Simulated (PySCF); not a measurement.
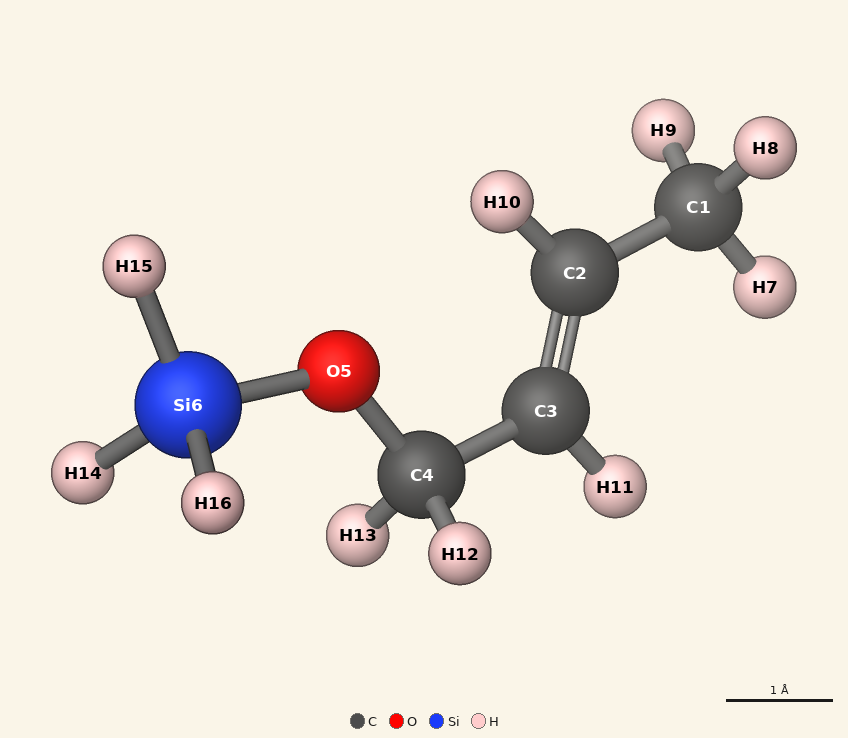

The view is orthographic, and the bar gives the scale. Computed geometry: PBE0-D3(BJ)/def2-SVP optimisation. No frequency run is at hand to confirm it as a minimum.

Write Cartesian coordinates in Å in the frame of the picture: x to the right, y up, z towards the viewer, origin at the mean of the atomic positions.

```xyz
16
C4H10OSi
C    2.27   1.42  -1.30
C    1.11   0.81  -0.61
C    0.83  -0.50  -0.57
C   -0.34  -1.10   0.13
O   -1.13  -0.13   0.76
Si  -2.55  -0.44   1.56
H    2.90   0.67  -1.80
H    2.91   1.98  -0.59
H    1.94   2.15  -2.06
H    0.42   1.48  -0.08
H    1.49  -1.22  -1.09
H    0.02  -1.85   0.87
H   -0.95  -1.68  -0.61
H   -3.54  -1.09   0.64
H   -3.06   0.87   2.04
H   -2.32  -1.37   2.71
```

Time and hardware: the PBE0-D3(BJ)/def2-SVP geometry optimisation behind this (16 atoms in its input) took 95 s on one thread (processor not recorded).
